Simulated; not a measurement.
# HfSi (model cell, started as rocksalt type): phonon inputs changed

Wanted: the effect of changed and faulty phonon settings on HfSi (model cell, started as rocksalt type).

Main program and level: unnamed code; DFT PBE, scalar-relativistic, plane waves, PAW.

The structure was built from a prototype and need not be the compound's stable phase.

## 1. The starting structure

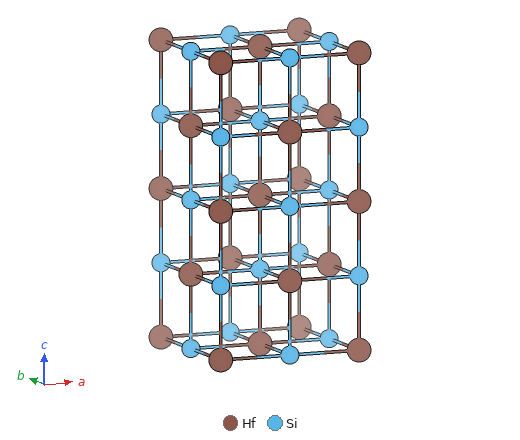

The cell as given, slightly off an axis (hafnium brown, silicon blue). 1×1×2 cells are drawn. This picture shows the conventional cell, with its axes. Some periodic images of atoms are drawn too.

## 2. Phonons on a q mesh

The cell comes from relaxations at this level that are not shown. Stability and thermal properties need the whole zone. Linear response on a 4×4×4 q mesh gives force constants as far as a supercell of that size would.

Contents of input.yaml:

```yaml
crystal:
  lattice:
    - [0.0, 2.677801135, 2.677801135]
    - [2.677801135, 0.0, 2.677801135]
    - [2.677801135, 2.677801135, 0.0]
  atoms:
    - { symbol: Hf, position: [0.0, 0.0, 0.0] }
    - { symbol: Si, position: [0.5, 0.5, 0.5] }
kpoints:
  mp_grid: { grid: [12, 12, 12] }
hamiltonian:
  xc: pbe
scf:
  occupations: { method: methfessel_paxton, width: 0.15 }
output:
  eigenvalues: true
phonons:
  method: dfpt
  qmesh: [4, 4, 4]
  temperatures: { t_max: 1000, t_step: 50 }
  qpath:
    path:
      - [[0.0, 0.0, 0.0], [0.5, 0.0, 0.5], [0.625, 0.25, 0.625]]
      - [[0.375, 0.375, 0.75], [0.0, 0.0, 0.0], [0.5, 0.5, 0.5], [0.5, 0.25, 0.75], [0.5, 0.0, 0.5]]
    npoints: 10
```

The run is started by

```console
$ dft run input.yaml --threads 4 --pin off --max-ram 7168MiB --backend cpu --events-out ev --progress --plain --runs-dir out
```

Numbers of over 12 decimals in the logs are rounded to 6 here.

The program printed:

```text
Engine: dft, aarch64-unknown-linux-gnu
Pseudopotentials: kind: paw
Pseudopotential: Hf, paw, valence charge 26, recommended cutoff 420 eV (normal), Hf.paw
Pseudopotential: Si, paw, valence charge 4, recommended cutoff 420 eV (normal), Si.paw
Functional definition: PBE
  parameter kappa = 0.804
  parameter beta = 0.066725
  exchange = pbe_x(kappa = kappa, mu = beta*pi^2/3)
  correlation = pbe_c(beta = beta)
Crystal: 2 atoms, lattice volume = 38.403 Å³
Basis set: ecut = 420 eV, 749 PW (Γ), exchange–correlation on 54×54×54 points (8 copies of the dense FFT grid, shifted against one another)
Bands: 19, of which v1, the nominal top of the filled ones, is band 15 counted from 1 (14 counted from 0)
Symmetry: 48 space group operations
k-points: 72 of 1728
Non-local potential: Hf, projectors of the file, l = 0: 3, l = 1: 2, l = 2: 2, l = 3: 3
Non-local potential: Si, projectors of the file, l = 0: 2, l = 1: 2, l = 2: 2
PAW form: soft (Blöchl's): semilocal exchange-correlation on the pseudo side does not see the compensation charge
PAW one-centre angular grid: Hf, 590 points (default); XC on 64 Gauss nodes
PAW one-centre angular grid: Si, 110 points (default); XC on 64 Gauss nodes
Initial density: superposition of atomic densities (neutral atoms: chi_scale 0, normalization atom), corrected by the library's trained network
Initial wavefunctions: pseudopotential atomic-orbital guess
Functional: x = pbe(κ = 0.804, μ = 0.219515), c = pbe(β = 0.066725)
SCF iter   1: F=—  HF=-16358.293931 eV  |F-HF|=—  |Δ(HF+E_count)|=         —  Δρ=3.42e-3  dr2=6.35e-3  ethr=1.77e-3  ⟨swp⟩=4.8  Hψ=5695  notcnv=0
preconditioner: auto → none  [insulator: Δε(μ)=0.110 eV  Ē_g=16.602 eV  σ=0.150 eV  W_gap=0.50  n_scr=14 (ndim 8)  ℏωp=31.7 eV  f_vac=0.000  D(μ)=0.64/eV (n_scr^D=0)  ε∞_Penn≈4.6]
SCF iter   2: F=—  HF=-16358.292974 eV  |F-HF|=—  |Δ(HF+E_count)|=   9.57e-4  S|Δr|=    0.00e0  Δρ=1.50e-3  dr2=7.36e-4  ethr=2.12e-5  ⟨swp⟩=2.3  Hψ=2475  notcnv=0
SCF iter   3: F=—  HF=-16358.292792 eV  |F-HF|=—  |Δ(HF+E_count)|=   1.83e-4  S|Δr|=    0.00e0  Δρ=7.84e-4  dr2=8.64e-5  ethr=2.45e-6  ⟨swp⟩=2.0  Hψ=2266  notcnv=0
SCF iter   4: F=—  HF=-16358.292817 eV  |F-HF|=—  |Δ(HF+E_count)|=   2.57e-5  S|Δr|=    0.00e0  Δρ=3.10e-4  dr2=1.29e-5  ethr=2.88e-7  ⟨swp⟩=2.7  Hψ=2704  notcnv=0
SCF iter   5: F=—  HF=-16358.292825 eV  |F-HF|=—  |Δ(HF+E_count)|=   8.21e-6  S|Δr|=    0.00e0  Δρ=3.42e-5  dr2=1.69e-7  ethr=4.30e-8  ⟨swp⟩=3.0  Hψ=2381  notcnv=0
SCF iter   6: F=—  HF=-16358.292825 eV  |F-HF|=—  |Δ(HF+E_count)|=   8.82e-8  S|Δr|=    0.00e0  Δρ=4.54e-6  dr2=4.01e-9  ethr=5.65e-10  ⟨swp⟩=2.1  Hψ=2467  notcnv=0
SCF iter   7: F=—  HF=-16358.292825 eV  |F-HF|=—  |Δ(HF+E_count)|=   1.18e-8  S|Δr|=    0.00e0  Δρ=4.88e-7  dr2=3.10e-11  ethr=1.34e-11  ⟨swp⟩=2.7  Hψ=2637  notcnv=0
SCF iter   8: F=—  HF=-16358.292825 eV  |F-HF|=—  |Δ(HF+E_count)|=  1.89e-10  S|Δr|=    0.00e0  Δρ=9.71e-8  dr2=2.23e-12  ethr=1.00e-12  ⟨swp⟩=6.2  Hψ=6689  notcnv=0
SCF iter   9: F=-16358.292825 eV  HF=-16358.292825 eV  |F-HF|=3.64e-12  |Δ(HF+E_count)|=  5.46e-12  S|Δr|=    0.00e0  Δρ=1.18e-8  dr2=2.57e-14  ethr=1.00e-12  ⟨swp⟩=5.4  Hψ=5713  notcnv=0
SCF 1 converged in 9 iterations: F = -16358.292825 eV  dr2 = 2.57e-14
  greatest PAW one-centre occupation: 0.998 electrons in one spin orbital (limit 2), on the Hf atom at site 0 (counted from 0), in its partial waves of l = 3
Initial density: read from a saved state, or passed on in memory by an earlier SCF of this step, an earlier step, the calling program or the single point that the run made first
iter 1 solved again at ethr=6.60e-9 eV; its pass at ethr=3.10e-3 eV (dr2=1.98e-6 eV) is discarded
SCF iter   1: F=—  HF=-16358.292825 eV  |F-HF|=—  |Δ(HF+E_count)|=         —  Δρ=1.37e-7  dr2=8.49e-12  ethr=6.60e-9  ⟨swp⟩=3.4  Hψ=10086  notcnv=0
eigensolver tolerance schedule: the retry pair's looser diagonalisation over-reported the residual by 233323.88 of it (diagonalisation noise at 0.99 of the residual, at the tolerance the schedule requests for it); recorded, not acted on — ethr = c·dr2/N_el stays at c = 1.0e-1
preconditioner: auto → Kerker (q_TF=auto, 2.618 Å⁻¹)  [metal: Δε(μ)=0.069 eV  Ē_g=16.637 eV  σ=0.150 eV  W_gap=0.37  n_scr=14 (ndim 8)  ℏωp=31.7 eV  f_vac=0.000  D(μ)=0.65/eV (n_scr^D=0)]
SCF iter   2: F=-16358.292825 eV  HF=-16358.292825 eV  |F-HF|=3.64e-12  |Δ(HF+E_count)|=   1.68e-9  S|Δr|=    0.00e0  Δρ=6.33e-8  dr2=1.73e-12  ethr=1.00e-12  ⟨swp⟩=6.3  Hψ=6103  notcnv=0
SCF 2 converged in 2 iterations: F = -16358.292825 eV  dr2 = 1.73e-12
phonons: the bands overlap, so this run is a metal and interpolates without the dipole-dipole term. If the crystal is really an insulator or semiconductor, its LO-TO splitting is missing
NSCF: frozen V_eff on 72 k-points
NSCF: frozen V_eff on 163 k-points
DFPT response loops at q = (0, 0, 0) (fractional): preconditioner auto → Kerker (q_TF=auto, 2.618 Å⁻¹) (partly filled bands, converged f_vac=0.000); β = 1.00, the filter's whole step (`scf.mixing.beta` (0.50) is not read by the response loops under this deck's `scf.mixing.preconditioner`; to damp them name `kerker` or `kerker_dos`, under which they read `scf.mixing.beta`, and type it under 1.00, their step now; both keys bind the ground state too); Broyden in place of MSR1
NSCF: frozen V_eff on 1872 k-points
DFPT response loops at q = (0, 0, 0.25) (fractional): mixed as the last ones told, above
NSCF: frozen V_eff on 952 k-points
DFPT response loops at q = (0, 0, -0.5) (fractional): mixed as the last ones told, above
NSCF: frozen V_eff on 1020 k-points
DFPT response loops at q = (0, 0.25, 0.25) (fractional): mixed as the last ones told, above
NSCF: frozen V_eff on 3456 k-points
DFPT response loops at q = (0, 0.25, -0.5) (fractional): mixed as the last ones told, above
NSCF: frozen V_eff on 1872 k-points
DFPT response loops at q = (0, 0.25, -0.25) (fractional): mixed as the last ones told, above
NSCF: frozen V_eff on 560 k-points
DFPT response loops at q = (0, -0.5, -0.5) (fractional): mixed as the last ones told, above
NSCF: frozen V_eff on 1020 k-points
DFPT response loops at q = (0.25, -0.5, -0.25) (fractional): mixed as the last ones told, above
SCF converged after 9 iterations
Stability not checked: this state was not tested for a lower state beside it, because cold or Methfessel-Paxton smearing, or corrected tetrahedra, fill the levels in a way that the test cannot read (fill_not_monotonic; see scf.lower_state_search)
Free energy (F): -16358.292825 eV
Harris-Foulkes:  -16358.292825 eV  (|F-HF|=3.64e-12)
Internal energy: -16358.292690 eV  (E = F + TS)
E sigma→0 (E₀):  -16358.292792 eV
Entropy (-TS):   -0.000136 eV (-0.068 meV/atom)
Fermi energy:    15.020493 eV
--- Per-component energies (eV) ---
  E_band       = -55.817851
  E_kinetic    = 463.049266
  E_local      = -6066.810301  (includes V_loc(G=0)·N_el)
  E_nonlocal   = -1217.899312
  E_hartree    = 2828.016947
  E_xc         = -355.313295
  E_vxc        = -313.157512  (∫ρ·V_xc dr)
  E_paw        = -7439.355453  (= ΣΔE_a)
  E_vpaw       = 1422.966121  (= ΣTr[D̂ρ^β])
  E_aug_tail   = 0.000005  (compensation charges beyond the density's cutoff)
  E_ewald      = -4569.980546
  E_smearing   = -0.000136  (= −TS)
  E_closure    = 0.000000  (closes the sum)
  Σ components = -16358.292825   (vs F -16358.292825, Δ=0.00e0)
--- Band table (eV; the first three rows and the last of 72) ---
  k-point 0: bands = [... 11 lower, 4.7322, 15.2093, 15.2093, 15.2093, 15.9357, 15.9357, 17.4301, 17.4301]
  k-point 1: bands = [... 11 lower, 4.8611, 14.8064, 15.1159, 15.1159, 15.6193, 15.6193, 17.3841, 18.1141]
  k-point 2: bands = [... 11 lower, 5.2396, 13.8311, 14.4656, 14.4656, 15.8351, 15.8351, 17.3160, 19.3516]
  k-point 71: bands = [... 11 lower, 7.8240, 12.1817, 12.1817, 12.3867, 17.3898, 17.6988, 17.6988, 19.0323]
--- Phonons (Γ-DFPT): 2 representative perturbations + reference (Σ response iterations 6) ---
  ASR residual: 3.069e-6 → 0.000e0 eV/Å²; symmetrization residual: 2.186e-6 eV/Å²
  ASR residual per site (eV/Å²): 1.90e-6 3.07e-6
  Γ frequencies (cm⁻¹): 0.00 0.00 0.00 334.89 334.89 334.89
--- Phonons (arbitrary-q DFPT): 8 irreducible q on the 4×4×4 mesh ---
  q = [0.0000, 0.0000, 0.0000] (star 1, of the zone-centre solve; hermiticity 4.37e-7, symmetrization 1.93e-12): -0.00 -0.00 0.00 334.89 334.89 334.89
  q = [0.0000, 0.0000, 0.2500] (star 8, 2 solved perturbations on 936 of 1728 k-point pairs; hermiticity 1.11e-7, symmetrization 8.35e-13): 79.74 79.74 102.79 324.35 324.35 343.30
  q = [0.0000, 0.0000, -0.5000] (star 4, 2 solved perturbations on 476 of 1728 k-point pairs; hermiticity 2.08e-13, symmetrization 5.27e-12): 119.00 119.00 155.56 319.38 319.38 353.46
  q = [0.0000, 0.2500, 0.2500] (star 6, 4 solved perturbations in 1608 linear systems a pass and spin channel, the states on 510 of 1728 k-point pairs; hermiticity 3.22e-7, symmetrization 3.74e-13): 51.41 51.41 126.30 321.25 333.43 333.43
  q = [0.0000, 0.2500, -0.5000] (star 24, 4 solved perturbations in 5328 linear systems a pass and spin channel, the states on 1728 of 1728 k-point pairs; hermiticity 3.25e-7, symmetrization 7.89e-13): 103.02 106.73 120.30 324.67 330.99 345.43
  q = [0.0000, 0.2500, -0.2500] (star 12, 4 solved perturbations in 2892 linear systems a pass and spin channel, the states on 936 of 1728 k-point pairs; hermiticity 3.72e-7, symmetrization 3.65e-13): 67.23 119.47 141.21 321.80 340.35 345.43
  q = [0.0000, -0.5000, -0.5000] (star 3, 4 solved perturbations in 886 linear systems a pass and spin channel, the states on 280 of 1728 k-point pairs; hermiticity 6.63e-7, symmetrization 9.99e-13): 70.90 70.90 76.71 316.49 329.83 329.83
  q = [0.2500, -0.5000, -0.2500] (star 6, 4 solved perturbations in 1544 linear systems a pass and spin channel, the states on 510 of 1728 k-point pairs; hermiticity 5.45e-7, symmetrization 2.27e-12): 80.14 80.14 131.99 336.79 336.79 338.24
  sum rule: each row above includes the acoustic sum rule's correction from the zone centre's row sums; it moved no ω² by more than (0.17 cm⁻¹)²
  mesh force constants: q→R imaginary residual 5.34e-18; ASR residual 3.069e-6 → 0.000e0 eV/Å²; symmetrization residual 7.105e-15 eV/Å²
  interpolated dispersion: 62 rows × 6 modes
  density of states and harmonic sums: on the 20×20×20 q-mesh, interpolated from the force constants of a 4×4×4 supercell (no non-analytic term)
  largest difference from the sums on the solved wave vectors: F 1.26e-2 eV, S 1.66e-5 and C_V 4.01e-6 eV/K
  zero-point energy: 0.080735 eV/cell   skipped modes (ω ≤ 0): 3   left out of the sums: 6.25e-5 of the cell's modes: C_V's classical limit lies that fraction below 3 k_B per atom; for a crystal, a wire or a layer, F and S can be off by more, and a phonons.interpolated_qmesh denser along its periods is the remedy for the sampling
```

The job ended after 6.1 min (4 threads of Arm Neoverse V1, shared host; peak memory 3.1 GiB; 24 min of CPU time).

This step gave:

| Item | Value |
| --- | --- |
| volume per atom | 19.20 Å³ |
| gap on the k-mesh | 0 eV |
| sum-rule residual before enforcement | 3.07e-6 eV/Å² |
| lowest frequency on the path | 0 cm⁻¹ |
| point group | m-3m |
| highest frequency on the path or at a solved wavevector | 353.5 cm⁻¹ |
| mean frequency | 217.1 cm⁻¹ |
| Debye temperature (second moment) | 459 K |
| logarithmic mean frequency | 179.6 cm⁻¹ |
| highest optical mode at the zone centre (no LO-TO term) | 334.9 cm⁻¹ |
| lowest optical zone-centre mode | 334.9 cm⁻¹ |
| lowest mode on the q mesh (acoustic modes at Γ apart) | 51.41 cm⁻¹ |
| zero-point energy per atom | 40.37 meV |
| heat capacity at 300 K | 22.34 J/(mol atoms K) |
| vibrational entropy at 300 K | 30.04 J/(mol atoms K) |
| edges of the widest gap between branches, on path and mesh | 155.6, 316.5 cm⁻¹ |

Frequencies (cm⁻¹) solved at each irreducible wavevector; negative means imaginary. Frequencies by wavevector, by row:

| q in reciprocal lattice units | star | mode 1 | mode 2 | mode 3 | mode 4 | mode 5 | mode 6 |
| --- | --- | --- | --- | --- | --- | --- | --- |
| 0 0 0 | 1 | 0 | 0 | 0 | 334.9 | 334.9 | 334.9 |
| 0 0 0.25 | 8 | 79.7 | 79.7 | 102.8 | 324.4 | 324.4 | 343.3 |
| 0 0 -0.5 | 4 | 119 | 119 | 155.6 | 319.4 | 319.4 | 353.5 |
| 0 0.25 0.25 | 6 | 51.4 | 51.4 | 126.3 | 321.2 | 333.4 | 333.4 |
| 0 0.25 -0.5 | 24 | 103 | 106.7 | 120.3 | 324.7 | 331 | 345.4 |
| 0 0.25 -0.25 | 12 | 67.2 | 119.5 | 141.2 | 321.8 | 340.4 | 345.4 |
| 0 -0.5 -0.5 | 3 | 70.9 | 70.9 | 76.7 | 316.5 | 329.8 | 329.8 |
| 0.25 -0.5 -0.25 | 6 | 80.1 | 80.1 | 132 | 336.8 | 336.8 | 338.2 |

Symmetry leaves 8 wavevectors to solve. The lowest mode among them, the acoustic zeros apart, lies at q = (0, 0.25, 0.25) and is real, 51.4 cm⁻¹.

## 3. Test: a typed displacement of 0.01 Å

The change under test: a typed displacement of 0.01 Å. A short step drowns in force noise and a long one picks up anharmonic terms. Against the base run the input also has finite displacements, to which this key belongs, in place of linear response, in a 2×2×2 supercell.

Edit input.yaml of step 2 so:

```diff
@@ -17,4 +17,4 @@
 phonons:
-  method: dfpt
-  qmesh: [4, 4, 4]
+  method: fd
+  supercell: [2, 2, 2]
   temperatures: { t_max: 1000, t_step: 50 }
@@ -25 +25,2 @@
     npoints: 10
+  amplitude: 0.01
```

The program printed:

```text
[...]
Crystal: 16 atoms, lattice volume = 307.224 Å³
Basis set: ecut = 420 eV, 5985 PW (Γ), exchange–correlation on 108×108×108 points (8 copies of the dense FFT grid, shifted against one another)
Bands: 143, of which v1, the nominal top of the filled ones, is band 120 counted from 1 (119 counted from 0)
Symmetry: 384 space group operations
k-points: 16 of 216
[...]
SCF iter   1: F=—  HF=-130866.342604 eV  |F-HF|=—  |Δ(HF+E_count)|=         —  Δρ=1.66e-7  dr2=2.82e-11  ethr=4.17e-12  ⟨swp⟩=3.0  Hψ=5796  notcnv=0
[...]
SCF iter   2: F=-130866.342604 eV  HF=-130866.342604 eV  |F-HF|=7.28e-11  |Δ(HF+E_count)|=  7.28e-11  S|Δr|=    0.00e0  Δρ=1.05e-7  dr2=1.16e-11  ethr=1.00e-12  ⟨swp⟩=3.9  Hψ=6602  notcnv=0
SCF 1 converged in 2 iterations: F = -130866.342604 eV  dr2 = 1.16e-11
[...]
Crystal: 2 atoms, lattice volume = 38.403 Å³
Basis set: ecut = 420 eV, 749 PW (Γ), exchange–correlation on 54×54×54 points (8 copies of the dense FFT grid, shifted against one another)
Bands: 19, of which v1, the nominal top of the filled ones, is band 15 counted from 1 (14 counted from 0)
Symmetry: 48 space group operations
k-points: 72 of 1728
[...]
SCF iter   2: F=-16358.292825 eV  HF=-16358.292825 eV  |F-HF|=7.28e-12  |Δ(HF+E_count)|=   3.13e-6  S|Δr|=    0.00e0  Δρ=1.09e-7  dr2=3.11e-12  ethr=1.00e-12  ⟨swp⟩=5.9  Hψ=5438  notcnv=0
SCF 2 converged in 2 iterations: F = -16358.292825 eV  dr2 = 3.11e-12
[...]
Symmetry: 8 space group operations
k-points: 30 of 216 (time reversal used)
[...]
SCF iter  10: F=-130866.342074 eV  HF=-130866.342074 eV  |F-HF|=8.73e-11  |Δ(HF+E_count)|=    0.00e0  S|Δr|=    0.00e0  Δρ=7.51e-8  dr2=2.54e-11  ethr=1.00e-12  ⟨swp⟩=4.8  Hψ=16587  notcnv=0
SCF 3 converged in 10 iterations: F = -130866.342074 eV  dr2 = 2.54e-11
[...]
SCF iter  10: F=-130866.342071 eV  HF=-130866.342071 eV  |F-HF|=5.82e-11  |Δ(HF+E_count)|=    0.00e0  S|Δr|=    0.00e0  Δρ=3.96e-8  dr2=7.09e-12  ethr=1.00e-12  ⟨swp⟩=4.6  Hψ=14333  notcnv=0
SCF 4 converged in 10 iterations: F = -130866.342071 eV  dr2 = 7.09e-12
[...]
SCF converged after 2 iterations
[...]
Free energy (F): -130866.342604 eV
[...]
Internal energy: -130866.341517 eV  (E = F + TS)
E sigma→0 (E₀):  -130866.342332 eV
Entropy (-TS):   -0.001087 eV (-0.068 meV/atom)
Fermi energy:    15.020493 eV
Step filling:    the computed levels leave a gap of 0.0000 eV = 0.0 smearing widths at the electron count; against every level under it full and every level over it empty, smearing changes F+E_penalty+E_count by -4.326 meV and its σ→0 estimate by -4.054 meV
[...]
--- Band table (eV; the first three rows and the last of 16) ---
  k-point 0: bands = [... 116 lower, 15.2025, 15.2025, 15.2025, 15.2025, 15.2093, 15.2093, 15.2093, 15.9357, ... 19 higher]
  k-point 1: bands = [... 116 lower, 14.8702, 14.8702, 15.0765, 15.0765, 15.0765, 15.1159, 15.1159, 15.6193, ... 19 higher]
  k-point 2: bands = [... 116 lower, 14.2695, 14.2695, 14.4656, 14.4656, 15.2801, 15.2801, 15.2801, 15.8351, ... 19 higher]
  k-point 15: bands = [... 116 lower, 13.5291, 13.5291, 14.2320, 14.2320, 15.4130, 15.4130, 16.2788, 16.2788, ... 19 higher]
--- Phonons: 2 displaced members + reference (amplitude 0.01 Å, Σ member SCF iterations 20) ---
  symmetry images taken by strict's conditions (phonons.symmetry_images: auto; settled by no image being taken that strict refuses)
  ASR residual: 1.511e-4 → 0.000e0 eV/Å²; symmetrization residual: 1.399e-4 eV/Å²
  largest component of a force at the reference: 2.5e-28 eV/Å
  ASR residual per site (eV/Å²): 7.81e-5 1.51e-4
  Γ frequencies (cm⁻¹): 0.00 0.00 0.00 334.92 334.92 334.92
[...]
```

Wall time 1.9 min (4 threads); peak memory 1.9 GiB; 7.6 min of CPU time.

This step gave:

- atoms in the supercell: 16
- sum-rule residual before enforcement: 1.51e-4 eV/Å²
- mean frequency: 215.3 cm⁻¹
- Debye temperature (second moment): 454 K
- logarithmic mean frequency: 180 cm⁻¹
- zero-point energy per atom: 40.05 meV
- heat capacity at 300 K: 22.39 J/(mol atoms K)
- vibrational entropy at 300 K: 29.96 J/(mol atoms K)

Patterns of degenerate modes are one choice out of their space. The modes at Γ (shares of kinetic energy by element, %):

| mode | frequency (cm⁻¹) | symmetry | Hf % | Si % |
| --- | --- | --- | --- | --- |
| 1 | 0.0 | acoustic | 86 | 14 |
| 2 | 0.0 | acoustic | 86 | 14 |
| 3 | 0.0 | acoustic | 86 | 14 |
| 4 | 334.9 | T1u | 14 | 86 |
| 5 | 334.9 | T1u | 14 | 86 |
| 6 | 334.9 | T1u | 14 | 86 |

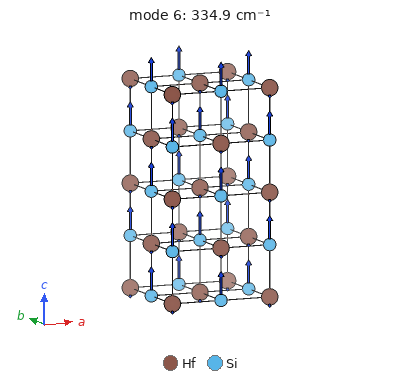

Displacement patterns of mode 6 at Γ; arrows are exaggerated. 1×1×2 conventional cells are drawn. Some periodic images of atoms are drawn too.

With finite displacements and a typed displacement of 0.01 Å in place of linear response, the modes at Γ move by less than 0.1 cm⁻¹.

[end of part 1 of 2]

[Logs are printed without paths, hosts, clocks, repeated set-up lines and the standing remarks that a program may print on its own settings, such as how far it seeks lower states.]

[Hosts, paths, dates, database ids (printed as entryN), source tags and the programs' standing remarks are cut or masked in the printed files.]
